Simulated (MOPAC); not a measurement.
**PM7- run of GeSiH5SCl (SMILES Cl[SiH2][S][GeH3])**

Aim: a geometry optimisation of GeSiH5SCl. 

The calculation is run with MOPAC 23.2.5.

3 further runs of the same task are left out: 3 set aside as unsound or not needed.

## (1) Starting point

The species is GeSiH5SCl (9 atoms), meant as a singlet with charge 0. SMILES: `Cl[SiH2][S][GeH3]`. All atoms were displaced at random from a relaxed shape. The run starts from this shape.

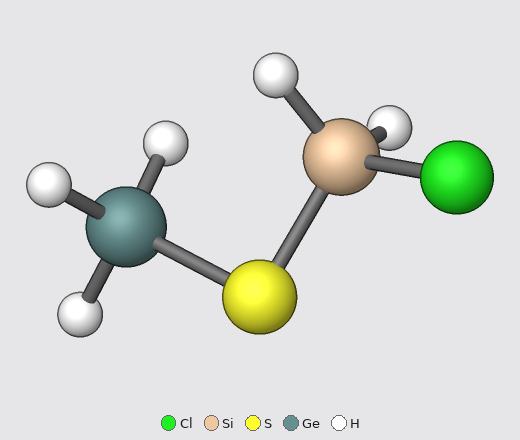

The structure, seen from a chosen angle (chlorine green, silicon light orange, sulfur yellow, germanium teal, hydrogen white).

## (2) A geometry optimisation at PM7-

Input file run.mop:

```
MULLIK PRECISE CHARGE=0 CYCLES=300 DISP GNORM=0.01 PM7- THREADS=1 AUX(PRECISION=6)
ClGeH5SSi charge 0
Cl[SiH2][S][GeH3]
Cl    -1.905046 +1     1.794198 +1     2.273017 +1
Si    -1.091518 +1     0.403081 +1     0.980029 +1
S      0.210234 +1     1.441813 +1    -0.344758 +1
Ge     1.203027 +1    -0.441392 +1    -1.108594 +1
H     -2.206659 +1    -0.250725 +1     0.264107 +1
H     -0.355849 +1    -0.565526 +1     1.779191 +1
H      1.687923 +1    -0.098168 +1    -2.530254 +1
H      2.373087 +1    -0.810867 +1    -0.193469 +1
H      0.180765 +1    -1.542993 +1    -1.144246 +1
```

Launch:

```
$ mopac run.mop
```

run.out:

```text
MOPAC v23.2.5
PM7- CALCULATION RESULTS
[...]
 *  GNORM      - EXIT WHEN GRADIENT NORM DROPS BELOW 0.010
[...]
           Empirical Formula: H5 Cl Si S Ge  =     9 atoms
      MOLECULAR POINT GROUP   :   C1
[...]
 CYCLE:     1 TIME:   0.008 TIME LEFT:  2.00D  GRAD.:    35.710 HEAT: -32.73095
[...]
 CYCLE:    73 TIME:   0.000 TIME LEFT:  2.00D  GRAD.:     0.010 HEAT: -35.00228
[...]
     SCF FIELD WAS ACHIEVED
[...]
                              SUM =        -35.00228 KCAL/MOL = FINAL HEAT OF FORMATION
          TOTAL ENERGY            =       -701.86550 EV
          ELECTRONIC ENERGY       =      -1914.42874 EV
          CORE-CORE REPULSION     =       1212.56325 EV
          COSMO AREA              =        154.99 SQUARE ANGSTROMS
          COSMO VOLUME            =        154.65 CUBIC ANGSTROMS
          GRADIENT NORM           =          0.00999          =       0.00333 PER ATOM
          IONIZATION POTENTIAL    =          9.667631 EV
          HOMO LUMO ENERGIES (EV) =         -9.668 -1.962
          NO. OF FILLED LEVELS    =         13
          MOLECULAR WEIGHT        =        173.2280         POINT GROUP:  Cs
[...]
                             CARTESIAN COORDINATES
   1   Cl       -2.016806884     1.863178884     2.155286016
   2   Si       -0.996896812     0.422218303     1.162762683
   3    S        0.200386062     1.344687265    -0.297316890
   4   Ge        1.175362264    -0.431628831    -1.196050653
   5    H       -1.956618853    -0.520072944     0.581113987
   6    H       -0.205156866    -0.345604410     2.127565924
   7    H        2.086346072     0.119151997    -2.290182560
   8    H        2.031988433    -1.189074872    -0.197450942
   9    H        0.176382420    -1.377890003    -1.837440928
           Empirical Formula: H5 Cl Si S Ge  =     9 atoms
      MOLECULAR POINT GROUP   :   Cs
[...]
              NET ATOMIC CHARGES AND DIPOLE CONTRIBUTIONS
  ATOM NO.   TYPE          CHARGE      No. of ELECS.   s-Pop       p-Pop       d-Pop
    1         Cl          -0.191317        7.1913     1.98093     5.20827     0.00211
    2         Si           0.165496        3.8345     0.88562     2.77676     0.17212
    3          S          -0.320410        6.3204     1.89654     4.36123     0.06265
    4         Ge          -0.085499        4.0855     0.99397     3.09153
    5          H           0.075537        0.9245     0.92446
    6          H           0.075518        0.9245     0.92448
    7          H           0.108212        0.8918     0.89179
    8          H           0.086236        0.9138     0.91376
    9          H           0.086226        0.9138     0.91377
 DIPOLE           X         Y         Z       TOTAL
 POINT-CHG.     1.485    -4.584    -1.158     4.956
 HYBRID         0.088     0.977    -0.210     1.003
 SUM            1.572    -3.607    -1.368     4.166
[...]
 * JOB ENDED NORMALLY *
[...]
```

It took 0.26 s on 1 thread of Intel Xeon 6975P-C (Granite Rapids), shared host.

The path in brief:

```
step  energy from the first frame kept (eV)  largest force (eV/Å)
   0                                 0.0000                1.0038
   3                                -0.0491                0.5887
   6                                -0.0704                0.2293
   9                                -0.0807                0.0933
  12                                -0.0851                0.0527
  15                                -0.0886                0.0533
  18                                -0.0902                0.0422
  21                                -0.0906                0.0155
  24                                -0.0908                0.0191
  27                                -0.0924                0.0377
  30                                -0.0944                0.0510
  33                                -0.0959                0.0376
  36                                -0.0968                0.0252
  39                                -0.0972                0.0131
  42                                -0.0973                0.0036
  45                                -0.0973                0.0040
  48                                -0.0973                0.0070
  51                                -0.0975                0.0119
  54                                -0.0977                0.0161
  57                                -0.0981                0.0249
  60                                -0.0984                0.0099
  63                                -0.0985                0.0080
  66                                -0.0985                0.0024
  69                                -0.0985                0.0011
  72                                -0.0985                0.0003
```

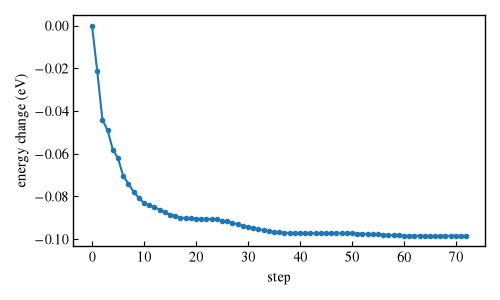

Energy along the run.

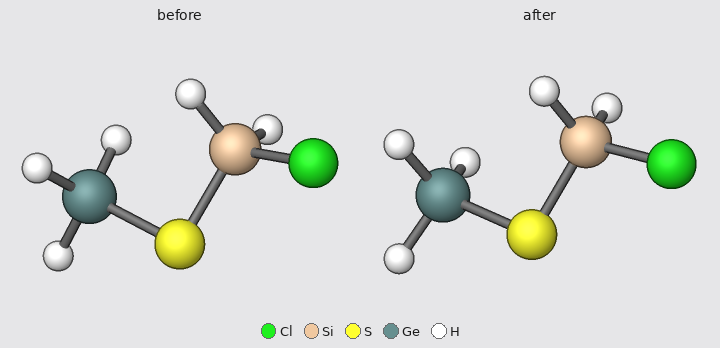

Before and after, at one scale.

After the run. Bond lengths: Cl1–Si2 2.025 Å, Si2–S3 2.101 Å, S3–Ge4 2.217 Å, Si2–H5 1.465 Å, Si2–H6 1.465 Å, Ge4–H7 1.527 Å, Ge4–H8 1.518 Å, Ge4–H9 1.518 Å. Some angles: Cl1–Si2–S3 108.4°, Si2–S3–Ge4 100.4°, Cl1–Si2–H5 108.8°, Cl1–Si2–H6 108.8°, S3–Si2–H5 112.3°, S3–Si2–H6 112.3°, S3–Ge4–H7 105.3°, S3–Ge4–H8 112.4°, S3–Ge4–H9 112.4°, H5–Si2–H6 106.2°.

## (3) Summary of results

At PM7-:

| quantity | value |
| --- | --- |
| total energy at the end | -25.79308 Eh |
| dipole moment | 4.17 D |
| HOMO energy | -9.67 eV |
| LUMO energy | -1.96 eV |
| HOMO–LUMO gap | 7.71 eV |
| heat of formation | -35.0 kcal/mol |

In words: At the final geometry: Bond lengths: Cl1–Si2 2.025 Å, Si2–S3 2.101 Å, S3–Ge4 2.217 Å, Si2–H5 1.465 Å, Si2–H6 1.465 Å, Ge4–H7 1.527 Å, Ge4–H8 1.518 Å, Ge4–H9 1.518 Å. Some angles: Cl1–Si2–S3 108.4°, Si2–S3–Ge4 100.4°, Cl1–Si2–H5 108.8°, Cl1–Si2–H6 108.8°, S3–Si2–H5 112.3°, S3–Si2–H6 112.3°, S3–Ge4–H7 105.3°, S3–Ge4–H8 112.4°, S3–Ge4–H9 112.4°, H5–Si2–H6 106.2°. The optimisation took 72 steps and changed the energy by -0.098 eV. Mulliken charges run from -0.84 on S3 to +0.89 on Si2.
